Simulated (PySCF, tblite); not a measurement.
# C₇H₁₄Ge: geometry, infrared bands and NMR shifts

Wanted: the infrared bands and NMR shifts of C₇H₁₄Ge (`C=C(C)[C@@H]1C[CH2][GeH2][CH2]1`), by calculation.

The runs use tblite 0.8.0 and PySCF 2.14.0, with density-fitted response routines of our own; the level of theory stands in each step. All values are computed, except where a source is named. Atoms are numbered from 0 throughout.

### 1 The molecule as given

22 atoms, charge 0, multiplicity 1; geometry from: force field or distance geometry start.

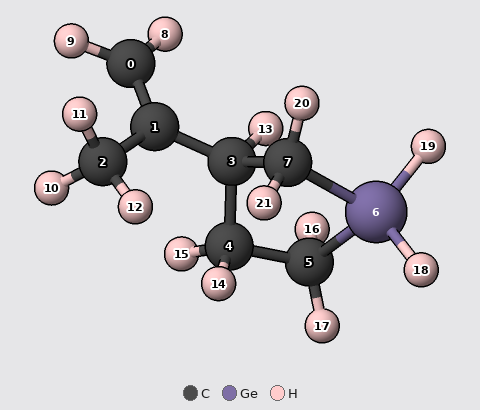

As it starts; carbon dark grey, germanium purple, hydrogen pink, atoms numbered; sticks join atoms by distance.

### 2 Geometry optimisation with GFN2-xTB

What the job is given:

```
{"job": {"kind": "relax", "xc": "GFN2-xTB", "basis": "xTB"}, "charge": 0, "multiplicity": 1}
C     -2.294100     1.153100     0.546500
C     -1.510000     0.131100     0.262100
C     -2.101100    -1.224700     0.104000
C     -0.069100     0.308300     0.129300
C      0.482500    -0.071300    -1.225700
C      1.848900     0.579000    -1.303900
Ge     2.503900     0.155700     0.485700
C      0.768000    -0.515200     1.140100
H     -1.944200     2.165500     0.688700
H     -3.376300     0.925300     0.633600
H     -2.698800    -1.179200    -0.848200
H     -2.803900    -1.427500     0.944500
H     -1.301600    -1.946900     0.024100
H      0.249500     1.362800     0.304000
H      0.551300    -1.183800    -1.251400
H     -0.182100     0.311400    -2.030900
H      1.692700     1.660400    -1.407100
H      2.487700     0.132800    -2.088100
H      3.573600    -0.931800     0.520500
H      2.879100     1.441700     1.268400
H      0.573800    -0.229000     2.174400
H      0.659700    -1.598400     0.928300
```

Started as:

```sh
> OMP_NUM_THREADS=1 python probes_run.py task.json out
```

The driver reads the jobs from task.json and runs them one after another.

The log of the run:

```text
step      E/eV     max force
  0    -652.89130    1.375
  1    -653.05483    0.745
  2    -653.14237    0.650
  3    -653.20210    0.556
  4    -653.24071    0.540
  5    -653.26393    0.358
  6    -653.28562    0.380
  7    -653.30936    0.308
  8    -653.32235    0.279
  9    -653.33249    0.190
 10    -653.34051    0.192
 11    -653.34870    0.261
 12    -653.35569    0.215
 13    -653.36100    0.144
 14    -653.36470    0.146
 15    -653.36770    0.145
 16    -653.37062    0.161
 17    -653.37354    0.136
 18    -653.37667    0.129
 19    -653.38050    0.149
 20    -653.38522    0.213
 21    -653.39006    0.203
 22    -653.39401    0.126
 23    -653.39690    0.120
 24    -653.39940    0.122
 25    -653.40221    0.121
 26    -653.40520    0.124
 27    -653.40779    0.108
 28    -653.40983    0.090
 29    -653.41175    0.106
 30    -653.41388    0.115
 31    -653.41630    0.120
 32    -653.41887    0.147
 33    -653.42135    0.120
 34    -653.42363    0.122
 35    -653.42570    0.125
 36    -653.42750    0.123
 37    -653.42917    0.130
 38    -653.43089    0.090
 39    -653.43281    0.119
 40    -653.43483    0.104
 41    -653.43651    0.111
 42    -653.43760    0.076
 43    -653.43829    0.060
 44    -653.43880    0.057
 45    -653.43928    0.054
 46    -653.43975    0.046
 47    -653.44022    0.048
 48    -653.44072    0.059
 49    -653.44125    0.060
 50    -653.44177    0.054
 51    -653.44231    0.060
 52    -653.44294    0.057
 53    -653.44373    0.085
 54    -653.44471    0.104
 55    -653.44582    0.085
 56    -653.44700    0.079
 57    -653.44824    0.072
 58    -653.44948    0.096
 59    -653.45071    0.084
 60    -653.45199    0.083
 61    -653.45330    0.089
 62    -653.45447    0.084
 63    -653.45528    0.074
 64    -653.45604    0.073
 65    -653.45684    0.066
 66    -653.45853    0.101
 67    -653.45940    0.096
 68    -653.46062    0.066
 69    -653.46158    0.079
 70    -653.46278    0.099
 71    -653.46395    0.111
 72    -653.46489    0.070
 73    -653.46545    0.058
 74    -653.46579    0.062
 75    -653.46612    0.056
 76    -653.46642    0.037
 77    -653.46665    0.034
 78    -653.46684    0.040
 79    -653.46706    0.039
 80    -653.46729    0.035
 81    -653.46754    0.034
 82    -653.46786    0.046
 83    -653.46831    0.058
 84    -653.46886    0.064
 85    -653.46946    0.071
 86    -653.47001    0.073
 87    -653.47044    0.059
 88    -653.47073    0.032
 89    -653.47093    0.028
 90    -653.47110    0.035
 91    -653.47126    0.043
 92    -653.47141    0.038
 93    -653.47152    0.027
 94    -653.47161    0.023
 95    -653.47171    0.028
 96    -653.47180    0.027
 97    -653.47191    0.023
 98    -653.47201    0.024
 99    -653.47211    0.028
100    -653.47221    0.028
101    -653.47233    0.026
102    -653.47246    0.030
103    -653.47262    0.037
104    -653.47281    0.039
105    -653.47301    0.036
106    -653.47320    0.039
107    -653.47339    0.040
108    -653.47362    0.054
109    -653.47389    0.054
110    -653.47414    0.037
111    -653.47431    0.027
112    -653.47442    0.034
113    -653.47452    0.038
114    -653.47463    0.043
115    -653.47475    0.030
116    -653.47482    0.025
117    -653.47487    0.016
118    -653.47491    0.012
119    -653.47495    0.010
120    -653.47497    0.010
```

Along the way: (not every step is listed)

```
step  energy from step 0 (eV)  largest force (eV/Å)
   0                   0.0000                1.3749
   1                  -0.1635                0.7450
   2                  -0.2511                0.6496
   3                  -0.3108                0.5557
   4                  -0.3494                0.5403
   5                  -0.3726                0.3576
   6                  -0.3943                0.3802
   7                  -0.4181                0.3078
   8                  -0.4311                0.2788
  18                  -0.4854                0.1293
  28                  -0.5185                0.0900
  38                  -0.5396                0.0902
  48                  -0.5494                0.0593
  58                  -0.5582                0.0962
  68                  -0.5693                0.0661
  78                  -0.5755                0.0401
  88                  -0.5794                0.0325
  98                  -0.5807                0.0242
 108                  -0.5823                0.0539
 115                  -0.5834                0.0301
 116                  -0.5835                0.0251
 117                  -0.5836                0.0163
 118                  -0.5836                0.0119
 119                  -0.5837                0.0102
 120                  -0.5837                0.0097
```

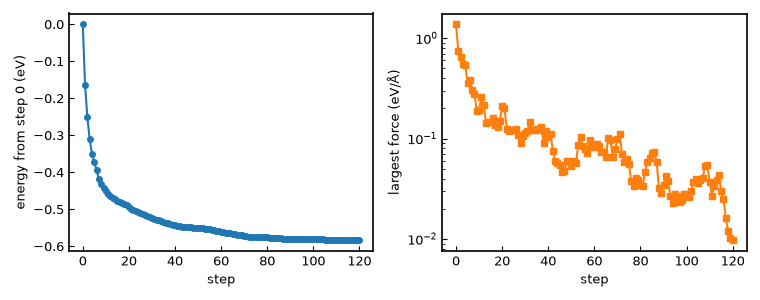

Energy and force, step by step.

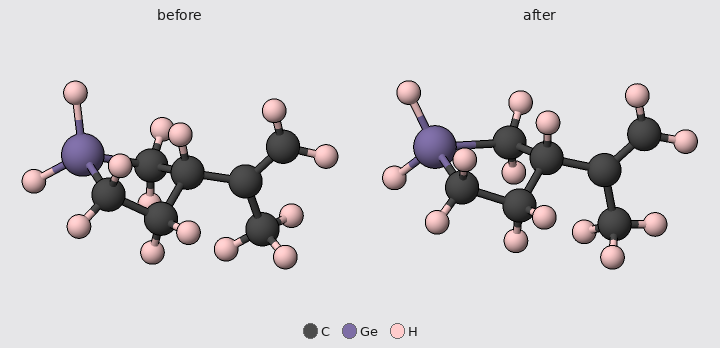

The geometry before (left) and after (right).

Distances of close pairs at the start and the end, largest changes first:

```
   bond  before (Å)  after (Å)  change (Å)
  C1–C3       1.458      1.507      +0.049
Ge6–H19       1.552      1.506      -0.046
 C2–H10       1.125      1.090      -0.035
  C0–H9       1.109      1.077      -0.032
 C5–Ge6       1.952      1.983      +0.031
 C2–H11       1.114      1.087      -0.027
 C4–H14       1.115      1.092      -0.023
  C3–C4       1.511      1.533      +0.022
```

The end geometry stands in the next job.

### 3 Infrared spectrum with GFN2-xTB

What the job is given:

```
{"job": {"kind": "ir", "xc": "GFN2-xTB", "basis": "xTB"}, "charge": 0, "multiplicity": 1}
C     -2.431548     0.998504     0.794155
C     -1.581495     0.108675     0.304911
C     -2.022277    -1.276556    -0.063598
C     -0.127761     0.452663     0.110259
C      0.431680     0.032898    -1.254280
C      1.893342     0.471021    -1.334561
Ge     2.584596     0.043180     0.474645
C      0.754466    -0.176924     1.199763
H     -2.125650     1.999273     1.049999
H     -3.469837     0.765053     0.960761
H     -2.030006    -1.393268    -1.147170
H     -3.025683    -1.469358     0.307365
H     -1.349084    -2.026377     0.347973
H     -0.022482     1.541607     0.185202
H      0.378659    -1.053516    -1.346234
H     -0.159143     0.473985    -2.060339
H      1.953826     1.545488    -1.513722
H      2.411010    -0.026907    -2.152238
H      3.430789    -1.200422     0.556399
H      3.394055     1.146257     1.103266
H      0.581746     0.299878     2.162775
H      0.520389    -1.235770     1.313819
```

The log of the run:

```text
mode    cm-1     km/mol
  1      56.3      0.11
  2      77.8      0.33
  3     147.3      0.26
  4     170.8      0.15
  5     184.8      0.32
  6     251.8      2.75
  7     318.2      4.88
  8     382.3      7.82
  9     401.3     29.59
 10     481.2      8.96
 11     492.6      2.76
 12     512.8      7.06
 13     522.0      2.65
 14     594.2     19.27
 15     622.2    135.87
 16     649.7    102.66
 17     719.1      4.82
 18     755.8     14.87
 19     788.8     92.01
 20     843.4    229.86
 21     861.6     20.94
 22     894.3     25.63
 23     919.5      0.99
 24     949.9      1.62
 25     993.5      2.88
 26    1016.3      3.31
 27    1034.7      7.55
 28    1044.1      2.64
 29    1050.6     14.51
 30    1087.2     12.62
 31    1150.6      0.86
 32    1175.5      6.20
 33    1194.0      0.49
 34    1257.1      0.93
 35    1279.2      5.30
 36    1290.3     11.58
 37    1309.0      0.89
 38    1341.2      0.71
 39    1399.9      8.18
 40    1430.9      3.53
 41    1458.4      0.06
 42    1464.2      1.35
 43    1482.4      3.82
 44    1488.8      4.37
 45    1499.0      1.29
 46    1720.4     22.98
 47    1929.9    319.40
 48    1999.1    534.82
 49    2911.8     41.31
 50    2958.3     19.29
 51    2965.4     12.39
 52    2969.9     82.52
 53    2977.1     65.53
 54    2994.4      8.53
 55    2998.0     37.67
 56    3001.4     53.74
 57    3020.6     34.46
 58    3043.7     32.22
 59    3098.7     29.13
 60    3120.1     62.27
```

Which atoms move in the most intense modes:

```
cm⁻¹  km/mol                                  atoms
 622   135.9   H19 38 %, C5 20 %, H18 12 %, C7 10 %
 650   102.7                                C7 46 %
 789    92.0  H20 20 %, C7 20 %, H21 17 %, H17 11 %
 843   229.9                     H19 47 %, H18 46 %
1930   319.4                     H18 53 %, H19 46 %
1999   534.8                     H19 53 %, H18 45 %
2970    82.5           H15 37 %, H21 32 %, H16 18 %
2977    65.5                               H14 69 %
```

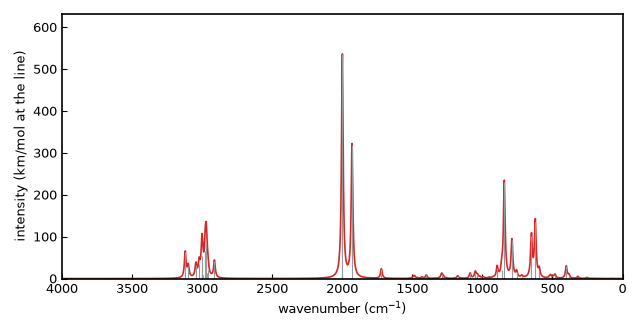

The infrared spectrum from these modes, unscaled. Lines are broadened to a width of 14 cm⁻¹ (Lorentzian).

### 4 NMR shieldings: PBE0/pcSseg-1

Same as in step 3 but for these lines:

```diff
@@ -1,2 +1,2 @@
-{"job": {"kind": "ir", "xc": "GFN2-xTB", "basis": "xTB"}, "charge": 0, "multiplicity": 1}
+{"job": {"kind": "nmr", "xc": "PBE0", "basis": "pcSseg-1"}, "charge": 0, "multiplicity": 1}
 C     -2.431548     0.998504     0.794155
```

Level: GIAO PBE0/pcSseg-1 NMR shielding, non-relativistic, gas phase.

The log of the run:

```text
coarse grid: 78288 points
cycle   1  E = -2351.1991853880  dE =  1.685e-01  |g| = 9.527e-01  |ddm| = 4.239e+00
cycle   2  E = -2351.1568787841  dE =  4.231e-02  |g| = 1.005e+00  |ddm| = 1.200e+00
cycle   3  E = -2351.2963509200  dE = -1.395e-01  |g| = 1.069e-01  |ddm| = 7.711e-01
cycle   4  E = -2351.2983075227  dE = -1.957e-03  |g| = 5.315e-02  |ddm| = 1.429e-01
cycle   5  E = -2351.2989956687  dE = -6.881e-04  |g| = 1.097e-02  |ddm| = 5.559e-02
cycle   6  E = -2351.2990229799  dE = -2.731e-05  |g| = 3.959e-03  |ddm| = 1.231e-02
cycle   7  E = -2351.2990267867  dE = -3.807e-06  |g| = 6.233e-04  |ddm| = 4.294e-03
final grid: 166704 points
cycle   8  E = -2351.2990465528  dE = -6.624e-08  |g| = 7.825e-04  |ddm| = 3.346e-03
cycle   9  E = -2351.2990464017  dE =  1.510e-07  |g| = 1.176e-03  |ddm| = 1.859e-03
cycle  10  E = -2351.2990466809  dE = -2.791e-07  |g| = 1.307e-04  |ddm| = 1.038e-03
cycle  11  E = -2351.2990466851  dE = -4.281e-09  |g| = 2.711e-05  |ddm| = 1.472e-04
cycle  12  E = -2351.2990466853  dE = -1.555e-10  |g| = 3.259e-06  |ddm| = 2.894e-05
converged SCF energy = -2351.2990466853

GIAO shielding tensors (ppm)
atom      isotropic    diamagn.    paramagn.     s11        s22        s33       span
  0 C       70.134     251.369    -181.235    -31.409    101.975    139.837    171.246
  1 C       28.291     259.760    -231.470    -96.830     26.733    154.969    251.800
  2 C      167.674     246.508     -78.834    155.002    163.031    184.989     29.988
  3 C      131.942     248.889    -116.946    113.378    123.138    159.311     45.933
  4 C      150.304     248.972     -98.668    129.525    154.460    166.926     37.401
  5 C      174.010     249.511     -75.501    156.949    169.761    195.322     38.373
  6 Ge    1457.393    2755.181   -1297.789   1330.731   1455.487   1585.960    255.228
  7 C      168.347     249.700     -81.353    144.368    166.231    194.442     50.073
  8 H       26.582      32.636      -6.054     23.034     24.899     31.813      8.778
  9 H       26.689      30.286      -3.597     23.670     24.944     31.453      7.784
 10 H       29.959      29.634       0.326     24.975     29.542     35.361     10.386
 11 H       30.007      29.149       0.858     25.815     28.144     36.061     10.246
 12 H       29.928      30.612      -0.685     24.745     31.087     33.950      9.205
 13 H       29.679      36.041      -6.362     25.656     28.113     35.268      9.612
 14 H       30.617      33.280      -2.663     25.351     30.064     36.436     11.085
 15 H       29.828      32.163      -2.335     24.025     28.990     36.470     12.445
 16 H       30.761      30.586       0.176     25.376     27.695     39.212     13.836
 17 H       30.361      29.354       1.008     24.922     27.272     38.889     13.966
 18 H       27.609      28.965      -1.356     21.176     21.619     40.032     18.856
 19 H       27.573      29.211      -1.639     21.233     21.381     40.105     18.872
 20 H       30.652      31.632      -0.980     25.286     28.645     38.026     12.740
 21 H       30.750      31.915      -1.165     24.891     30.140     37.218     12.327
```

Run time: 52 s. Hardware: 1 thread of Arm Neoverse V1, shared host; peak memory 1.1 GiB.

The references, computed at this level on geometries of the same kind, shield at (ppm): ¹H TMS 31.72, ¹³C TMS 186.9, ⁷³Ge GeMe4 1331. Their shielding less the atom's gives the shift. The references are single molecules in the gas phase. Atoms listed in one row are averaged.

```
        atoms                                                  environment  σ (ppm)  δ (ppm)
           C1                              fully substituted alkene carbon     28.3    158.6
           C0                                         terminal =CH2 carbon     70.1    116.8
           C3                                               allylic sp3 CH    131.9     55.0
           C4                                            sp3 CH2 in a ring    150.3     36.6
           C2                                        allylic methyl carbon    167.7     19.3
           C7                                         sp3 CH2 bonded to Ge    168.3     18.6
           C5                                         sp3 CH2 bonded to Ge    174.0     12.9
           H8                           hydrogen on a terminal =CH2 carbon    26.58     5.13
           H9                           hydrogen on a terminal =CH2 carbon    26.69     5.03
          H19  hydrogen on a germanium bonded to 2 C, in a 5-membered ring    27.57     4.14
          H18  hydrogen on a germanium bonded to 2 C, in a 5-membered ring    27.61     4.11
          H13                                hydrogen on an allylic sp3 CH    29.68     2.04
          H15                             hydrogen on an sp3 CH2 in a ring    29.83     1.89
H10, H11, H12                         hydrogen on an allylic methyl carbon    29.96     1.75
          H17                          hydrogen on an sp3 CH2 bonded to Ge    30.36     1.36
          H14                             hydrogen on an sp3 CH2 in a ring    30.62     1.10
          H20                          hydrogen on an sp3 CH2 bonded to Ge    30.65     1.06
          H21                          hydrogen on an sp3 CH2 bonded to Ge    30.75     0.97
          H16                          hydrogen on an sp3 CH2 bonded to Ge    30.76     0.96
          Ge6           germanium bonded to 2 C, 2 H, in a 5-membered ring     1457     -126
```

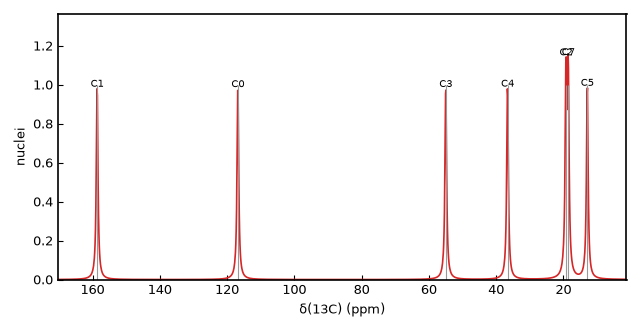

¹³C lines at the computed shifts, without couplings. Lines are broadened to a width of 0.58 ppm (Lorentzian).

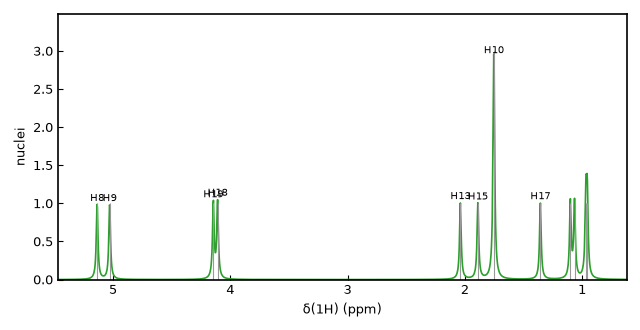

¹H lines at the computed shifts, without couplings. Lines are broadened to a width of 0.02 ppm (Lorentzian).

The run also stored atomic charges by several schemes (e):

```
atoms  Mulliken    IAO  Hirshfeld  ESP fit
   C0     -0.06  -0.35      -0.12    -0.62
   C1     -0.36   0.03       0.02     0.15
   C2     -0.15  -0.42      -0.12    -0.42
   C3     -0.29  -0.10      -0.03     0.19
   C4     -0.15  -0.25      -0.07    -0.09
   C5     -0.44  -0.50      -0.15    -0.31
  Ge6      0.40   0.60       0.33     0.32
   C7     -0.38  -0.50      -0.15    -0.36
```

Mulliken charges:

C0 -0.06; C1 -0.36; C2 -0.15; C3 -0.29; C4 -0.15; C5 -0.44; Ge6 0.40; C7 -0.38; H8 0.09; H9 0.09; H10 0.13; H11 0.12; H12 0.12; H13 0.11; H14 0.12; H15 0.13; H16 0.14; H17 0.14; H18 -0.02; H19 -0.02; H20 0.14; H21 0.14

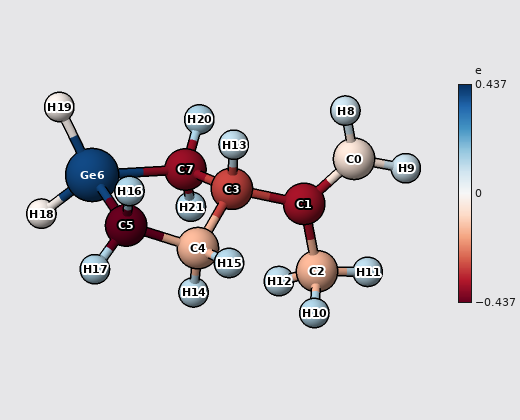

Mulliken charges, as colours on the atoms.

Mayer bond orders: C0–C1 2.00, C1–C2 1.04, C1–C3 1.01, C3–C4 0.99, C4–C5 1.02, C5–Ge6 0.95, Ge6–C7 0.95, C7–C3 0.97.

Ring of atoms C3, C4, C5, Ge6, C7: NICS(0) -6.1, NICS(1) -4.3, NICS(1)zz -2.0 ppm (means of both faces).

### 5 What came out

| quantity | value |
| --- | --- |
| strongest single infrared mode (GFN2-xTB) | 1999 cm⁻¹, 535 km/mol |
| zero-point energy (GFN2-xTB) | 115.4 kcal/mol |
| ¹³C shifts against TMS (PBE0/pcSseg-1) | 158.6, 116.8, 55.0, 36.6, 19.3, 18.6, 12.9 ppm |
| ¹H shifts against TMS (PBE0/pcSseg-1, means over atoms taken as alike) | 5.13, 5.03, 4.14, 4.11, 2.04, 1.89, 1.75, 1.36, 1.10, 1.06, 0.97, 0.96 ppm |
| ⁷³Ge shifts against GeMe4 (PBE0/pcSseg-1) | -126 ppm |

**Reading.** Relaxing lowered the energy by 0.584 eV in 120 steps; the close pair that moved most is C1–C3, from 1.458 to 1.507 Å. No mode is imaginary among the 60: a minimum at this level. The strongest single mode, at 1999 cm⁻¹, moves mainly H19 and H18. GFN2-xTB is a fitted tight-binding method: band positions and strengths are rough. Its intensities can rank the bands wrongly. C1 (fully substituted alkene carbon) lies farthest downfield among carbon, at 158.6 ppm; an sp2 carbon of a C=C bond. Spin-orbit coupling is left out, which matters for shieldings and couplings at and beside the heavy atoms.
